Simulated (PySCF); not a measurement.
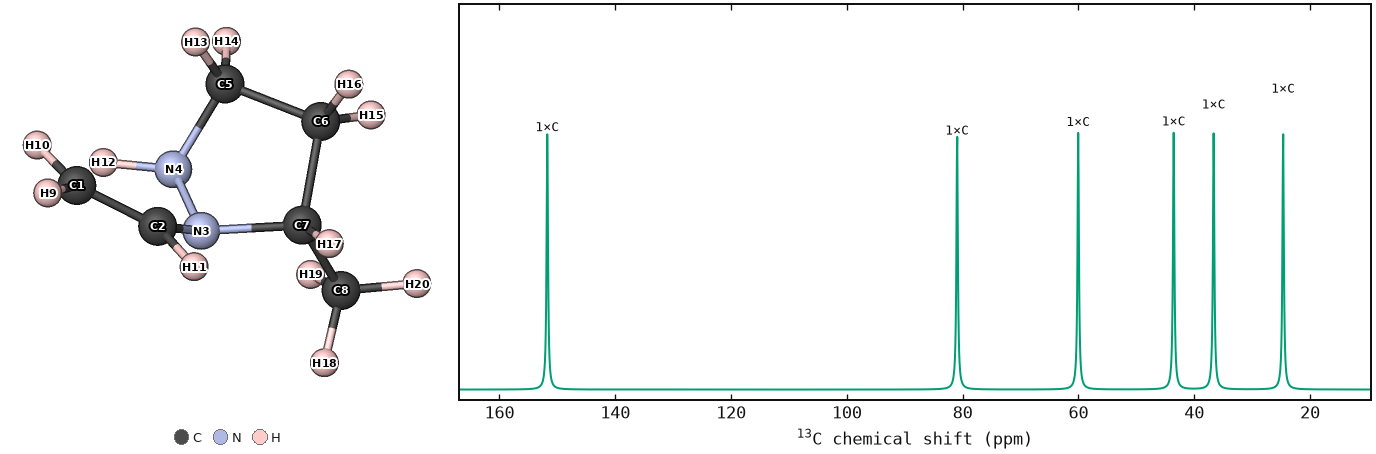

Spectrum and numbered structure of C₆H₁₂N₂, SMILES C=CN1NCC[C@@H]1C. GIAO shifts, PBE0/pcSseg-1 (IEF-PCM methanol) in PySCF 2.14.0, at a PBE0-D3(BJ)/def2-SVP geometry (no frequency check), against TMS for ¹³C computed at the same level. fully decoupled, line heights follow the number of nuclei, widths are arbitrary (no quadrupolar broadening); values of one conformer, averaged over methyl-type rotors and exact or near symmetry; other conformers aren't averaged in.

**Assign the ¹³C signals to the numbered atoms.**

| δ (ppm) | nuclei | atoms |
| --- | --- | --- |
| 151.7 | 1 | C2 |
| 81.0 | 1 | C1 |
| 60.0 | 1 | C7 |
| 43.6 | 1 | C5 |
| 36.7 | 1 | C6 |
| 24.7 | 1 | C8 |

Run time: the PBE0/pcSseg-1 NMR shielding run behind this (20 atoms in its input) took 32 s (wall time) on one thread of Arm Neoverse V1, with a peak memory of 1.1 GiB. The host was shared with other jobs, which can slow a run.
